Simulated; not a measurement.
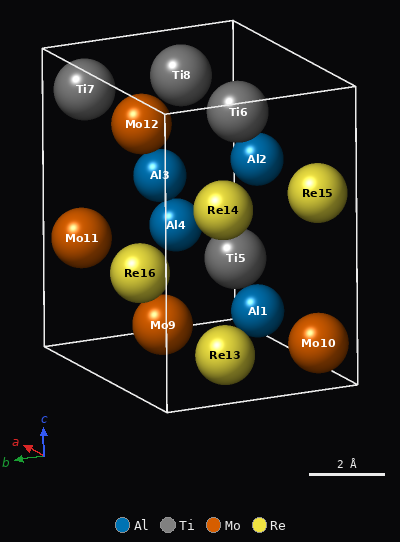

Figure 1. The starting structure (spheres-only view of the cell of the calculation, set on other vectors, seen at an oblique angle; atoms are numbered from 1 in the order of the input). An atom can appear more than once, as a periodic image.

**Geometry relaxation of TiAlReMo (part 1 of 2)**

TiAlReMo (P1, 16 atoms in the cell), computed with DFT PBE, scalar-relativistic, plane waves, PAW, no spin polarisation.

The structure was built on a prototype by a generator; it need not be a known phase. It belongs to a series of runs on one base structure; here: elements placed on the hcp lattice at random, relaxed further on a centred mesh. Figures and captions count atoms from 1; the log counts them from 0 in places.

Input file:
```yaml
crystal:
  lattice:
    - [3.2073908371, -5.5594240133, 0.0052914504]
    - [2.1860479491, 4.9697514194, -0.0191337742]
    - [-0.0221477182, -0.0225630561, 8.7541200148]
  atoms:
    - { symbol: Al, position: [0.3742914938, 0.253300916, 0.1208520081] }
    - { symbol: Al, position: [0.3818780698, 0.2584689755, 0.631080509] }
    - { symbol: Al, position: [0.3791715189, 0.7478721449, 0.6233319226] }
    - { symbol: Al, position: [0.1057617026, 0.7317384907, 0.3731930792] }
    - { symbol: Ti, position: [0.6176550504, 0.2263434893, 0.376742113] }
    - { symbol: Ti, position: [0.6528648894, 0.2560695795, 0.8755389476] }
    - { symbol: Ti, position: [0.1097547429, 0.259538859, 0.8723041917] }
    - { symbol: Ti, position: [0.135856716, 0.7746455498, 0.8799081286] }
    - { symbol: Mo, position: [0.3784716454, 0.7563067724, 0.1221930202] }
    - { symbol: Mo, position: [0.8747900241, 0.7507026359, 0.1238252516] }
    - { symbol: Mo, position: [0.1263969027, 0.2446831388, 0.3812551641] }
    - { symbol: Mo, position: [0.6280183562, 0.7432287123, 0.8744043587] }
    - { symbol: Re, position: [0.8857304131, 0.2655894829, 0.1320697308] }
    - { symbol: Re, position: [0.8750067235, 0.257047694, 0.6150925164] }
    - { symbol: Re, position: [0.8787582772, 0.75301895, 0.6276249737] }
    - { symbol: Re, position: [0.6195928807, 0.7267713833, 0.3733037872] }
  symmetry: { detect: false }
basis:
  ecutwfc: 420
kpoints:
  mp_grid: { grid: [4, 5, 3] }
hamiltonian:
  xc: pbe
scf:
  occupations: { method: gaussian, width: 0.1 }
  lower_state_search: "off"
output:
  forces: true
  stress: true
  eigenvalues: true
relax:
  adjacent_minimum: "off"
  f_tol: 0.04
  max_steps: 25
  cell: { stress_tol: 0.3 }
```

Launched with:
```bash
dft run input.yaml --threads 4 --pin off --max-ram 9216MiB --backend cpu --events-out ev --progress --plain --runs-dir out
```

Output:
```
Engine: dft, aarch64-unknown-linux-gnu
Pseudopotentials: kind: paw
Pseudopotential: Al, paw, valence charge 3, recommended cutoff 420 eV (normal), Al.paw
Pseudopotential: Ti, paw, valence charge 12, recommended cutoff 420 eV (normal), Ti.paw
Pseudopotential: Mo, paw, valence charge 14, recommended cutoff 420 eV (normal), Mo.paw
Pseudopotential: Re, paw, valence charge 15, recommended cutoff 420 eV (normal), Re.paw
Functional definition: PBE
  parameter kappa = 0.804
  parameter beta = 0.06672455060314922
  exchange = pbe_x(kappa = kappa, mu = beta*pi^2/3)
  correlation = pbe_c(beta = beta)
Crystal: 16 atoms, lattice volume = 245.927 Å³
Basis set: ecut = 420 eV, 4785 PW (Γ), exchange–correlation on 90×80×120 points (8 copies of the dense FFT grid, shifted against one another)
Bands: 106, of which v1, the nominal top of the filled ones, is band 88 counted from 1 (87 counted from 0)
Symmetry: 1 space group operations
k-points: 31 of 60 (time reversal used)
Non-local potential: Al, projectors of the file, l = 0: 2, l = 1: 2, l = 2: 1
Non-local potential: Ti, projectors of the file, l = 0: 3, l = 1: 2, l = 2: 3, l = 3: 1
Non-local potential: Mo, projectors of the file, l = 0: 3, l = 1: 2, l = 2: 2, l = 3: 1
Non-local potential: Re, projectors of the file, l = 0: 3, l = 1: 2, l = 2: 2, l = 3: 1
PAW form: soft (Blöchl's): semilocal exchange-correlation on the pseudo side does not see the compensation charge
PAW one-centre angular grid: Al, 110 points (default); XC on 64 Gauss nodes
PAW one-centre angular grid: Ti, 590 points (default); XC on 64 Gauss nodes
PAW one-centre angular grid: Mo, 590 points (default); XC on 64 Gauss nodes
PAW one-centre angular grid: Re, 590 points (default); XC on 64 Gauss nodes
Initial density: superposition of atomic densities (neutral atoms: chi_scale 0, normalization atom), corrected by the library's trained network
Initial wavefunctions: pseudopotential atomic-orbital guess
Functional: x = pbe(κ = 0.804, μ = 0.2195149727645171), c = pbe(β = 0.06672455060314922)
SCF iter   1: F=—  HF=-75448.370382 eV  |F-HF|=—  |Δ(HF+E_count)|=         —  Δρ=7.62e-3  dr2=2.62e-1  ethr=1.77e-3  ⟨swp⟩=6.5  Hψ=11768  notcnv=0
preconditioner: auto → Kerker (q_TF=auto, 2.580 Å⁻¹)  [metal: Δε(μ)=0.009 eV  Ē_g=4.312 eV  σ=0.100 eV  W_gap=0.05  n_scr=80 (ndim 8)  ℏωp=21.2 eV  f_vac=0.000  D(μ)=9.05/eV (n_scr^D=80)]
SCF iter   2: F=—  HF=-75448.358363 eV  |F-HF|=—  |Δ(HF+E_count)|=   1.20e-2  Δρ=3.90e-3  dr2=6.92e-2  ethr=1.49e-4  ⟨swp⟩=1.0  Hψ=3783  notcnv=0
SCF iter   3: F=—  HF=-75448.350951 eV  |F-HF|=—  |Δ(HF+E_count)|=   7.41e-3  Δρ=7.35e-4  dr2=1.89e-3  ethr=3.93e-5  ⟨swp⟩=2.1  Hψ=3456  notcnv=0
SCF iter   4: F=—  HF=-75448.350654 eV  |F-HF|=—  |Δ(HF+E_count)|=   2.97e-4  Δρ=2.72e-4  dr2=2.88e-4  ethr=1.07e-6  ⟨swp⟩=2.0  Hψ=4100  notcnv=0
SCF iter   5: F=—  HF=-75448.350580 eV  |F-HF|=—  |Δ(HF+E_count)|=   7.37e-5  Δρ=4.66e-5  dr2=6.70e-6  ethr=1.64e-7  ⟨swp⟩=2.0  Hψ=4243  notcnv=0
SCF iter   6: F=—  HF=-75448.350649 eV  |F-HF|=—  |Δ(HF+E_count)|=   6.87e-5  Δρ=1.53e-5  dr2=8.10e-7  ethr=3.80e-9  ⟨swp⟩=2.0  Hψ=4681  notcnv=0
SCF iter   7: F=-75448.350649 eV  HF=-75448.350649 eV  |F-HF|=4.62e-8  |Δ(HF+E_count)|=   1.18e-7  Δρ=4.03e-6  dr2=5.92e-8  ethr=5.68e-11  ⟨swp⟩=9.6  Hψ=13255  notcnv=0
SCF 1 converged in 7 iterations: F = -75448.350649 eV  dr2 = 5.92e-8
  greatest PAW one-centre occupation: 1.000 electrons in one spin orbital (limit 2), on the Re atom at site 12 (counted from 0), in its partial waves of l = 0
relax step   1: F+E_penalty+E_count = -75448.35064853 eV  Δ(F+E_penalty+E_count) = +0.000e0 eV  max|allowed force component| = 1.238e-1 eV/Å  Δτ_max = 0.0000 Å  P = +0.118 GPa  Ω = 245.927 Å³  (7 SCF iters, dr2 threshold 1.00e-7 eV, accepted)
Crystal: 16 atoms, lattice volume = 246.236 Å³
Basis set: ecut = 420 eV, 4795 PW (Γ), exchange–correlation on 90×80×120 points (8 copies of the dense FFT grid, shifted against one another)
Initial density: handed on by an earlier stage of this run
Initial wavefunctions: those handed on with the density
iter 1 solved again at ethr=8.95e-6 eV; its pass at ethr=3.10e-3 eV (dr2=1.58e-2 eV) is discarded
SCF iter   1: F=—  HF=-75448.356793 eV  |F-HF|=—  |Δ(HF+E_count)|=         —  Δρ=2.61e-3  dr2=1.61e-2  ethr=8.95e-6  ⟨swp⟩=1.0  Hψ=14450  notcnv=0
preconditioner: auto → Kerker (q_TF=auto, 2.580 Å⁻¹)  [metal: Δε(μ)=0.003 eV  Ē_g=4.307 eV  σ=0.100 eV  W_gap=0.02  n_scr=80 (ndim 8)  ℏωp=21.2 eV  f_vac=0.000  D(μ)=9.38/eV (n_scr^D=82)]
SCF iter   2: F=—  HF=-75448.354748 eV  |F-HF|=—  |Δ(HF+E_count)|=   2.04e-3  Δρ=1.51e-3  dr2=5.44e-3  ethr=8.95e-6  ⟨swp⟩=1.0  Hψ=3286  notcnv=0
SCF iter   3: F=—  HF=-75448.353662 eV  |F-HF|=—  |Δ(HF+E_count)|=   1.09e-3  Δρ=1.57e-4  dr2=6.94e-5  ethr=3.09e-6  ⟨swp⟩=2.0  Hψ=4486  notcnv=0
SCF iter   4: F=—  HF=-75448.353721 eV  |F-HF|=—  |Δ(HF+E_count)|=   5.84e-5  Δρ=3.62e-5  dr2=3.25e-6  ethr=3.94e-8  ⟨swp⟩=2.0  Hψ=4607  notcnv=0
iter 5 did not close the SCF: its close was put off for the readings that it lacked (scf_convergence_deferred on its scf_iter line)
SCF iter   5: F=-75448.353720 eV  HF=-75448.353720 eV  |F-HF|=2.46e-7  |Δ(HF+E_count)|=   4.82e-7  Δρ=9.52e-6  dr2=3.09e-7  ethr=1.85e-9  ⟨swp⟩=2.0  Hψ=5201  notcnv=0
SCF iter   6: F=-75448.353720 eV  HF=-75448.353720 eV  |F-HF|=1.32e-8  |Δ(HF+E_count)|=   5.30e-8  Δρ=2.25e-6  dr2=1.88e-8  ethr=1.76e-10  ⟨swp⟩=3.8  Hψ=10601  notcnv=0
SCF 2 converged in 6 iterations: F = -75448.353720 eV  dr2 = 1.88e-8
relax step   2: F+E_penalty+E_count = -75448.35372024 eV  Δ(F+E_penalty+E_count) = -3.072e-3 eV  max|allowed force component| = 7.417e-2 eV/Å  Δτ_max = 0.0239 Å  P = -0.133 GPa  Ω = 246.236 Å³  energy of the carried Pulay correction = -1.418e-4 eV  (6 SCF iters, dr2 threshold 9.57e-7 eV, accepted)
Crystal: 16 atoms, lattice volume = 246.069 Å³
iter 1 solved again at ethr=1.58e-6 eV; its pass at ethr=3.10e-3 eV (dr2=2.77e-3 eV) is discarded
SCF iter   1: F=—  HF=-75448.356877 eV  |F-HF|=—  |Δ(HF+E_count)|=         —  Δρ=1.06e-3  dr2=2.84e-3  ethr=1.58e-6  ⟨swp⟩=2.0  Hψ=13920  notcnv=0
preconditioner: auto → Kerker (q_TF=auto, 2.580 Å⁻¹)  [metal: Δε(μ)=0.005 eV  Ē_g=4.309 eV  σ=0.100 eV  W_gap=0.03  n_scr=80 (ndim 8)  ℏωp=21.2 eV  f_vac=0.000  D(μ)=9.38/eV (n_scr^D=82)]
SCF iter   2: F=—  HF=-75448.356572 eV  |F-HF|=—  |Δ(HF+E_count)|=   3.05e-4  Δρ=6.07e-4  dr2=8.32e-4  ethr=1.58e-6  ⟨swp⟩=1.0  Hψ=3286  notcnv=0
SCF iter   3: F=—  HF=-75448.356430 eV  |F-HF|=—  |Δ(HF+E_count)|=   1.42e-4  Δρ=8.17e-5  dr2=2.75e-5  ethr=4.72e-7  ⟨swp⟩=2.9  Hψ=5394  notcnv=0
SCF iter   4: F=—  HF=-75448.356480 eV  |F-HF|=—  |Δ(HF+E_count)|=   4.96e-5  Δρ=2.07e-5  dr2=9.32e-7  ethr=1.56e-8  ⟨swp⟩=2.0  Hψ=4502  notcnv=0
iter 5 did not close the SCF: its close was put off for the readings that it lacked (scf_convergence_deferred on its scf_iter line)
SCF iter   5: F=-75448.356480 eV  HF=-75448.356480 eV  |F-HF|=3.28e-8  |Δ(HF+E_count)|=   1.40e-7  Δρ=3.08e-6  dr2=4.25e-8  ethr=5.29e-10  ⟨swp⟩=2.0  Hψ=4829  notcnv=0
SCF iter   6: F=-75448.356480 eV  HF=-75448.356480 eV  |F-HF|=3.49e-9  |Δ(HF+E_count)|=   7.16e-9  Δρ=9.55e-7  dr2=4.04e-9  ethr=2.42e-11  ⟨swp⟩=1.5  Hψ=8334  notcnv=0
SCF 3 converged in 6 iterations: F = -75448.356480 eV  dr2 = 4.04e-9
relax step   3: F+E_penalty+E_count = -75448.35647963 eV  Δ(F+E_penalty+E_count) = -2.759e-3 eV  max|allowed force component| = 1.815e-2 eV/Å  Δτ_max = 0.0090 Å  P = +0.000 GPa  Ω = 246.069 Å³  energy of the carried Pulay correction = -6.531e-5 eV  (6 SCF iters, dr2 threshold 3.44e-7 eV, accepted)
Initial wavefunctions: pseudopotential atomic-orbital guess (no wavefunctions were taken with the density)
iter 1 solved again at ethr=9.09e-7 eV; its pass at ethr=3.10e-3 eV (dr2=1.60e-3 eV) is discarded
SCF iter   1: F=—  HF=-75448.356478 eV  |F-HF|=—  |Δ(HF+E_count)|=         —  Δρ=3.29e-5  dr2=8.66e-8  ethr=9.09e-7  ⟨swp⟩=3.0  Hψ=19467  notcnv=0
eigensolver tolerance schedule: the retry pair's looser diagonalisation over-reported the residual by 18479.19 of it (diagonalisation noise at an unbounded share of the residual, at the tolerance the schedule requests for it); recorded, not acted on — ethr = c·dr2/N_el stays at c = 1.0e-1
preconditioner: auto → Kerker (q_TF=auto, 2.580 Å⁻¹)  [metal: Δε(μ)=0.006 eV  Ē_g=4.309 eV  σ=0.100 eV  W_gap=0.03  n_scr=80 (ndim 8)  ℏωp=21.2 eV  f_vac=0.000  D(μ)=9.38/eV (n_scr^D=82)]
SCF iter   2: F=—  HF=-75448.356552 eV  |F-HF|=—  |Δ(HF+E_count)|=   7.44e-5  Δρ=1.67e-5  dr2=2.14e-8  ethr=4.92e-11  ⟨swp⟩=3.0  Hψ=7040  notcnv=0
iter 3 did not close the SCF: its close was put off for the readings that it lacked (scf_convergence_deferred on its scf_iter line)
SCF iter   3: F=-75448.356554 eV  HF=-75448.356554 eV  |F-HF|=3.44e-8  |Δ(HF+E_count)|=   1.16e-6  Δρ=2.88e-6  dr2=1.03e-9  ethr=1.22e-11  ⟨swp⟩=1.0  Hψ=3286  notcnv=0
iter 4 did not close the SCF: its close was put off for the readings that it lacked (scf_convergence_deferred on its scf_iter line)
SCF iter   4: F=-75448.356554 eV  HF=-75448.356554 eV  |F-HF|=5.82e-11  |Δ(HF+E_count)|=   3.48e-8  Δρ=1.68e-7  dr2=9.69e-11  ethr=1.00e-12  ⟨swp⟩=1.1  Hψ=3288  notcnv=0
iter 5 did not close the SCF: its close was put off for the readings that it lacked (scf_convergence_deferred on its scf_iter line)
SCF iter   5: F=-75448.356554 eV  HF=-75448.356554 eV  |F-HF|=0.00e0  |Δ(HF+E_count)|=    0.00e0  Δρ=3.64e-8  dr2=6.28e-12  ethr=1.00e-12  ⟨swp⟩=1.0  Hψ=3286  notcnv=0
iter 6 did not close the SCF: its close was put off for the readings that it lacked (scf_convergence_deferred on its scf_iter line)
SCF iter   6: F=-75448.356554 eV  HF=-75448.356554 eV  |F-HF|=1.46e-11  |Δ(HF+E_count)|=  1.46e-11  Δρ=9.41e-9  dr2=4.24e-13  ethr=1.00e-12  ⟨swp⟩=1.0  Hψ=3286  notcnv=0
SCF iter   7: F=-75448.356554 eV  HF=-75448.356554 eV  |F-HF|=0.00e0  |Δ(HF+E_count)|=    0.00e0  Δρ=2.47e-9  dr2=3.30e-14  ethr=1.00e-12  ⟨swp⟩=1.7  Hψ=7285  notcnv=0
SCF 4 converged in 7 iterations: F = -75448.356554 eV  dr2 = 3.30e-14
relax step   4: F+E_penalty+E_count = -75448.35655358 eV  Δ(F+E_penalty+E_count) = -7.394e-5 eV  max|allowed force component| = 1.812e-2 eV/Å  Δτ_max = 0.0000 Å  P = +0.000 GPa  Ω = 246.069 Å³  stress off target by 2.01e-2 GPa  SCF on the basis re-selected at this cell (its energy is not comparable with the rows above)  (7 SCF iters)
```

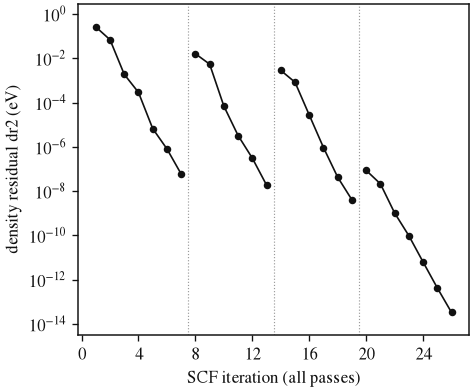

Figure 2. Convergence of the self-consistent field: density residual dr2 against the SCF iteration. The dotted lines part the SCF passes of the relaxation: geometry steps, rejected trials and re-solves on a re-selected basis. The passes take 7, 6, 6 and 7 iterations.

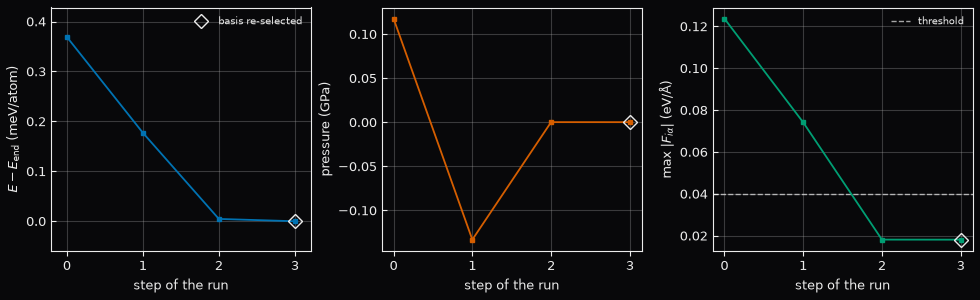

Figure 3. Progress of the relaxation, step by step (the first geometry is step 0 here and step 1 in the log).

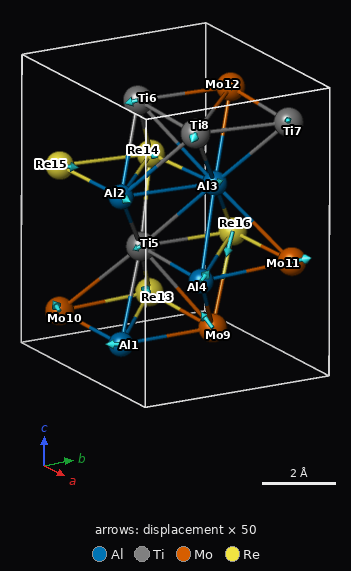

Figure 4. The starting structure with the displacements as teal arrows, magnified 50 times (ball-and-stick view of the cell of the calculation, set on other vectors, seen at an oblique angle). The largest moves relative to the cell, 0.015 Å, are those of Mo11 and Re16. Largest moves by element: Re 0.015 Å, Mo 0.015 Å, Al 0.009 Å, Ti 0.008 Å. The volume changes by +0.1 %, with a 5.426 → 5.425 Å (0.0 %), b 5.429 → 5.427 Å (0.0 %), c 8.754 → 8.758 Å (0.0 %), α 89.6° → 89.4°, β 89.7° → 89.6°, γ 72.5° → 72.6°. Among the contacts that change: Al4–Re16 3.104 → 3.127 Å, Al1–Re16 3.019 → 2.998 Å, Mo9–Re16 2.750 → 2.730 Å, Ti8–Mo9 2.671 → 2.689 Å. The space group stays P1 (No. 1). Over 2 geometry steps the energy falls by 0.4 meV per atom. Largest force component: 0.12 eV/Å at the start, 0.018 eV/Å at the end. Pressure: 0.12 GPa at the start and 0.00 GPa at the end. A last SCF at the same geometry on a re-selected plane-wave basis shifts the energy by next to nothing (0.0 meV per atom). (Atoms are counted from 1 in the order of the input.)

```
basis re-selected at this cell: Δ(F+E_penalty+E_count) = -7.394e-5 eV, ΔP = -0.000 GPa vs the last step (what re-selecting the basis moved, of the pressure what is left beyond the Pulay correction that the steps carried, after the strain that the cell walked since its last selection, with what the two solves' SCF thresholds leave and, on support functions, any second-order correction that the steps lacked; it is no measure of the basis error at this ecutwfc). This SCF's stress stands 2.01e-2 GPa from its target on what of the cell is left free (relax.cell.stress_tol is 3.00e-1 GPa) and its largest allowed force component is 1.81e-2 eV/Å (relax.f_tol is 4.00e-2 eV/Å): within both
SCF converged after 7 iterations
Free energy (F): -75448.356554 eV
Harris-Foulkes:  -75448.356554 eV  (|F-HF|=0.00e0)
Internal energy: -75448.309675 eV  (E = F + TS)
E sigma→0 (E₀):  -75448.333114 eV
Entropy (-TS):   -0.046879 eV (-2.930 meV/atom)
Fermi energy:    16.948533 eV
--- Per-component energies (eV) ---
  E_band       = -1458.640059
  E_kinetic    = 5115.201804
  E_local      = -12664.323190  (includes V_loc(G=0)·N_el)
  E_nonlocal   = 842.323146
  E_hartree    = 4919.355243
  E_xc         = -2901.488378
  E_vxc        = -2740.002764  (∫ρ·V_xc dr)
  E_paw        = -53503.391462  (= ΣΔE_a)
  E_vpaw       = -1850.549860  (= ΣTr[D̂ρ^β])
  E_aug_tail   = 0.000323  (compensation charges beyond the density's cutoff)
  E_ewald      = -17255.987160
  E_smearing   = -0.046879  (= −TS)
  E_closure    = -0.000000  (closes the sum)
  Σ components = -75448.356554   (vs F -75448.356554, Δ=0.00e0)
```

The PBE cell relaxation behind this (16 atoms in its input) took 1.8 min of wall time on 4 threads of Arm Neoverse V2, with a peak memory of 1.2 GiB. The host was shared, so the time is rough. The program was a development build.
